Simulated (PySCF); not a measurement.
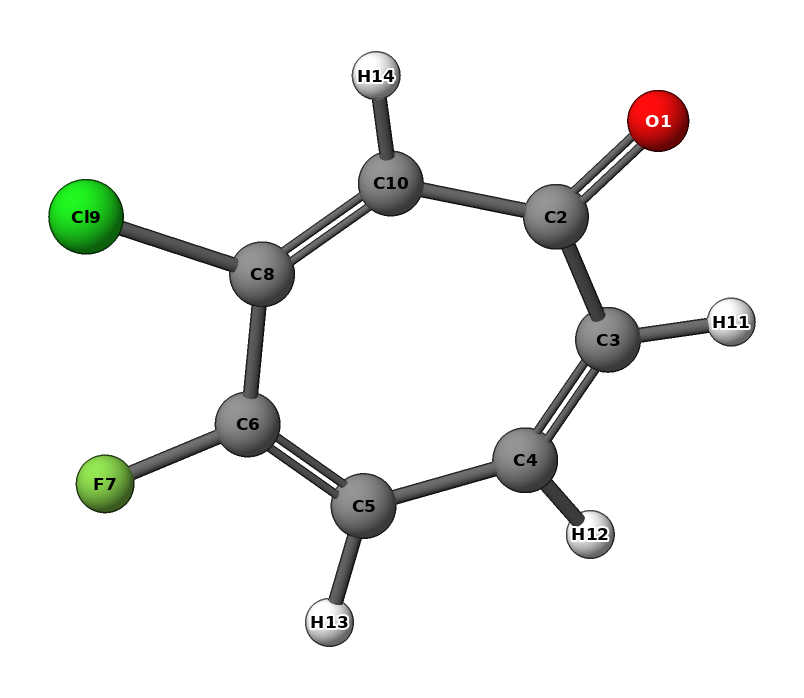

The questions are on isotropic NMR shieldings of the C atoms. Geometry: a frame of a GFN2-xTB molecular-dynamics simulation, not a minimum. Method: GIAO PBE0/pcSseg-1 NMR shielding, non-relativistic, gas phase (PySCF 2.14.0).

Which C atom is the most shielded (lowest chemical shift)?

Answer. C5 (62.5 ppm).

Which C atom is the least shielded (highest chemical shift)?

Answer. C2 (−6.9 ppm).

How wide is the range of C shifts?

Answer. 69.4 ppm.

List the isotropic NMR shieldings of the C atoms.

```
atom  σ (ppm)
  C2     −6.9
  C3     30.6
  C4     52.9
  C5     62.5
  C6     17.5
  C8     33.7
 C10     39.8
```

The PBE0/pcSseg-1 NMR shielding run behind this (14 atoms in its input) needed 73 s on one thread (processor not recorded).
